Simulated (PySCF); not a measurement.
## Electronic structure of C$_{4}$H$_{6}$AlCl in real space

Input

```
{"job": {"kind": "nmr", "xc": "PBE0", "basis": "pcSseg-1"}, "charge": 0, "multiplicity": 1}
Cl     3.491441     0.613931     1.383764
Al     1.692678    -0.196316     0.936617
C      0.438480     0.323320    -0.531600
C     -0.715386     1.111825     0.048124
C     -1.602889     0.133324    -0.113302
C     -0.623661    -0.801512    -0.753264
H      1.154041    -1.291362     1.873963
H      0.835335     0.753226    -1.460809
H     -0.770029     2.113022     0.443203
H     -2.641586     0.008916     0.137359
H     -0.441776    -1.724458    -0.193554
H     -0.815450    -1.044602    -1.796529
```

Run with:

```sh
OMP_NUM_THREADS=1 python probes_run.py task.json out
```

Geometry: GFN2-xTB.

All numbers below come from PBE0/pcSseg-1, SCF density, gas phase, non-relativistic (PySCF).

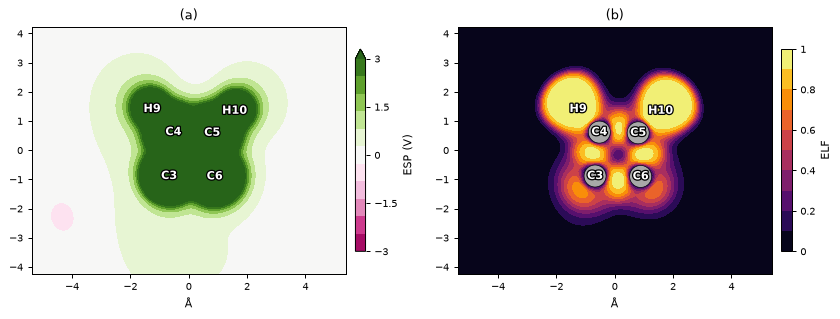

Figure 1. (a) molecular electrostatic potential; (b) ELF on the plane of atoms C4, C5 and C6. Grey discs cover the atomic cores in the ELF map.

> Interpret the plot.

- The plane passes through C and H nuclei.
- C–C (1.33 Å): the ELF peaks at about 0.90 between the atoms (a multiple bond).
- C–H (1.08 Å): the ELF climbs to about 1 towards the hydrogen, as it does in any bond to H (a covalent bond by its length).
- C–C (1.50 Å): the ELF peaks at about 0.95 between the atoms, as expected for localised, covalent bonding.
- The potential has no marked negative region in this plane.

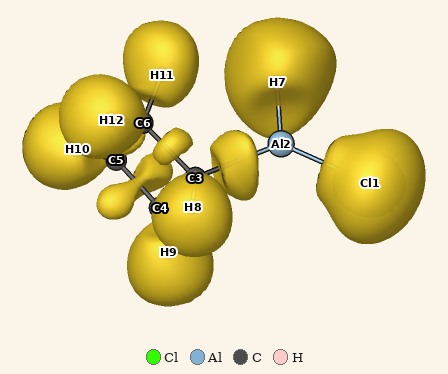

Figure 2. Isosurface of the electron localisation function at 0.8 (yellow), seen at an oblique angle. Only the valence region is drawn (cores and ρ < 0.01 e/Å³ removed).

> What do the ELF domains correspond to?

The ELF exceeds this value in one region between bonded Al–C atoms (shared pairs), four regions between bonded C–C atoms (shared pairs), six regions around hydrogen nuclei and one region on Cl in which the atom's valence shell and bonds are merged.


 C–Al (2.00 Å): the ELF peaks at about 0.95 between the atoms (a polar covalent bond).

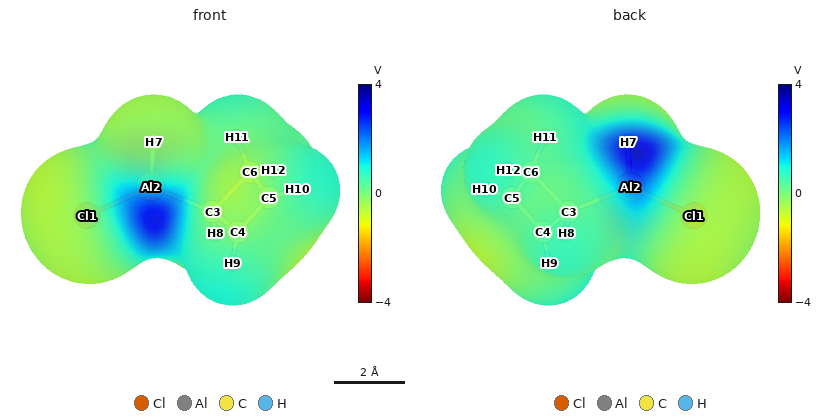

Figure 3. The electrostatic potential painted on the density surface at 0.002 e/bohr³, seen from the front and from behind; red is negative and blue positive.

> Describe the electrostatic potential map.

The most negative region (about −0.6 V) lies over Cl1, C4 and C5, the most positive (about +3.2 V) over Al2.

> What dipole moment does the calculation give?

Its dipole moment is 1.54 D.

The PBE0/pcSseg-1 NMR shielding run behind this (12 atoms in its input) needed 37 s on one thread of Arm Neoverse N1, with a peak memory of 0.7 GiB. The host was shared with other jobs, which can slow a run.
